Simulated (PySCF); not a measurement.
**C₅H₁₀O₂Si (SMILES O=C[C@H]1COCC[SiH2]1): density, localisation and related maps**

```csv
atom,x (Å),y (Å),z (Å)
O,2.9999,-0.9242,-0.8904
C,1.9327,-0.3744,-0.9814
C,1.2652,0.3787,0.1299
C,0.2843,1.4389,-0.3963
O,-0.7881,0.8875,-1.1110
C,-1.7767,0.2667,-0.3285
C,-1.3246,-1.0655,0.2745
Si,0.2714,-0.8141,1.2433
H,1.3436,-0.4093,-1.9350
H,2.0542,0.8305,0.7546
H,-0.0847,2.0581,0.4468
H,0.7963,2.1203,-1.0946
H,-2.6389,0.1164,-0.9964
H,-2.1060,0.9552,0.4777
H,-2.1212,-1.4842,0.9110
H,-1.1438,-1.7921,-0.5357
H,-0.0105,-0.0994,2.5282
H,1.0160,-2.0763,1.5167
```

Geometry: PBE0-D3(BJ)/def2-SVP.

These are results of PBE0/pcSseg-1, SCF density, gas phase, non-relativistic (PySCF), not measurements.

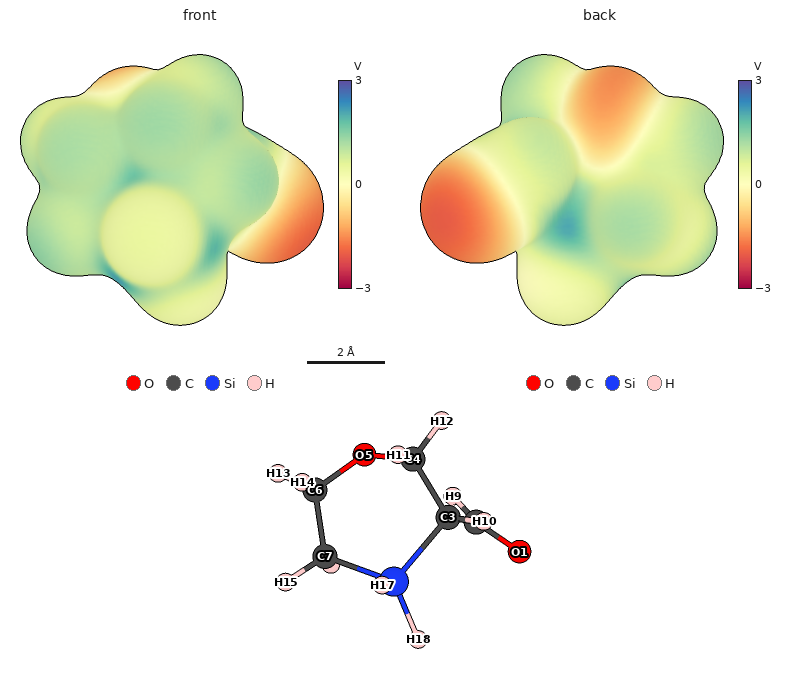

Figure 1. The molecular electrostatic potential painted on the density surface at 0.004 e/bohr³, seen from the front and from behind; red is negative and blue positive. The bare structure is drawn below in the same view.

Describe the electrostatic potential map.

The most negative region (about −1.9 V) lies over O1, the most positive (about +2.0 V) over Si8. O1 is a likely acceptor of a hydrogen bond.

What dipole moment does the calculation give?

Its dipole moment is 3.41 D.

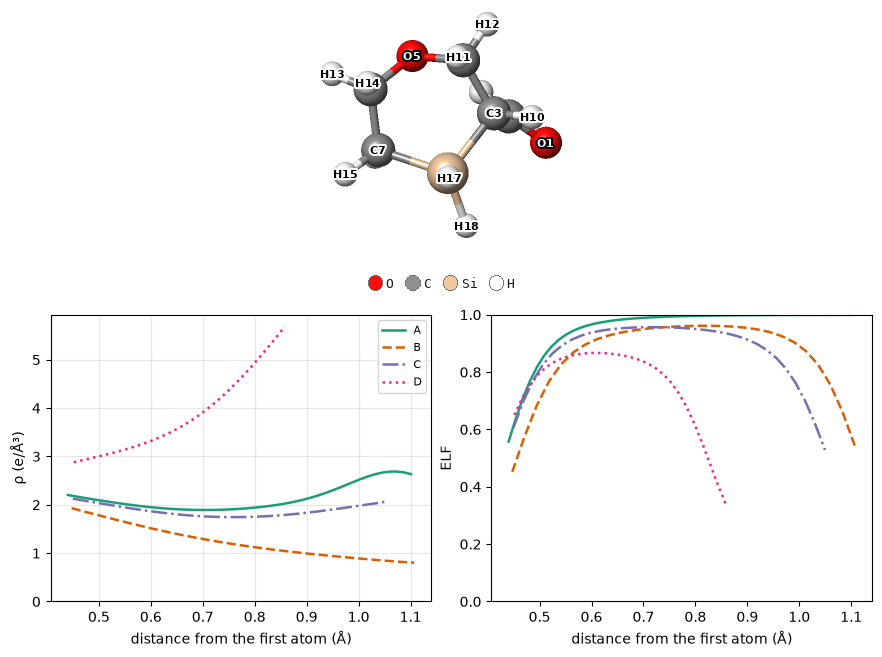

Figure 2. Electron density and electron localisation function along straight lines between neighbouring atoms. The curves leave out the atomic cores. The structure is drawn too.

Which curve belongs to which contact (C–C, C–H, C–O and C–Si)? The first atom named is at distance zero.

Curve A: C–H (1.10 Å): the density is about 2 e/Å³ at the midpoint; the ELF climbs to about 1 towards the hydrogen, as it does in any bond to H (a covalent bond by its length). Curve B: C–Si (1.88 Å): the density is about 0.95 e/Å³ at the midpoint; the ELF peaks at about 0.95 between the atoms; a covalent bond. Curve C: C–C (1.50 Å): ρ is about 1.7 e/Å³ halfway; the ELF peaks at about 0.95 between the atoms; a covalent bond. Curve D: C–O (1.20 Å): ρ at the midpoint is about 3.3 e/Å³; the ELF peaks at about 0.85 between the atoms (a multiple bond).

Cost: the PBE0/pcSseg-1 NMR shielding run behind this (18 atoms in its input) took 73 s on one thread of Arm Neoverse N1, with a peak memory of 1.2 GiB. The host was shared, so the time is rough.
